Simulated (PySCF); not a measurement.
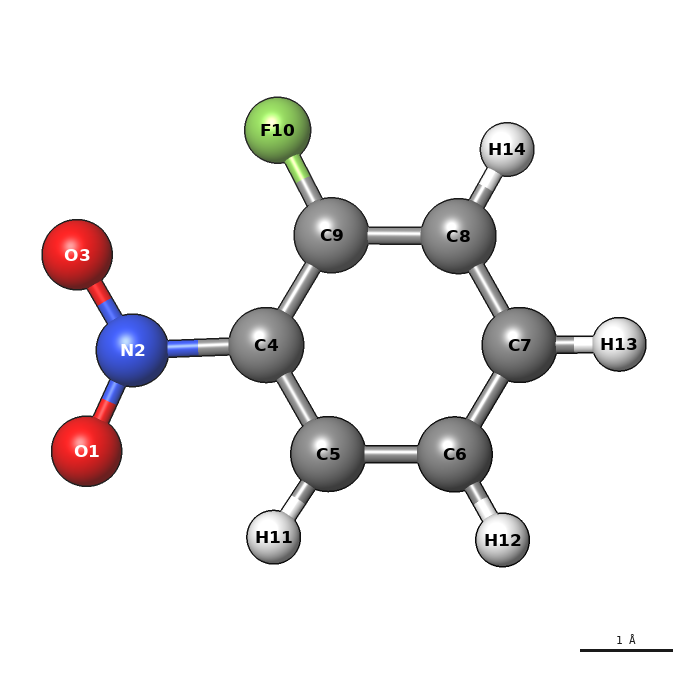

Orthographic view with a scale bar. Computed geometry: PBE0-D3(BJ)/def2-SVP optimisation. No frequency run is at hand to confirm it as a minimum.

Give an XYZ file in the frame of the picture: x to the right, y up, z towards the viewer, origin at the mean of the atomic positions.

```xyz
14
C6H4FNO2
O   -2.83  -1.16  -0.27
N   -2.32  -0.06  -0.21
O   -2.93   0.98  -0.25
C   -0.86   0.00  -0.08
C   -0.19  -1.19   0.18
C    1.19  -1.20   0.32
C    1.90   0.00   0.19
C    1.24   1.19  -0.08
C   -0.15   1.20  -0.22
F   -0.74   2.34  -0.48
H   -0.78  -2.10   0.27
H    1.72  -2.13   0.53
H    2.99   0.01   0.29
H    1.77   2.13  -0.20
```

The PBE0-D3(BJ)/def2-SVP geometry optimisation behind this (14 atoms in its input) took 2.7 min (wall time) on one thread of Arm Neoverse V1, with a peak memory of 0.64 GiB. The host was shared with other jobs.
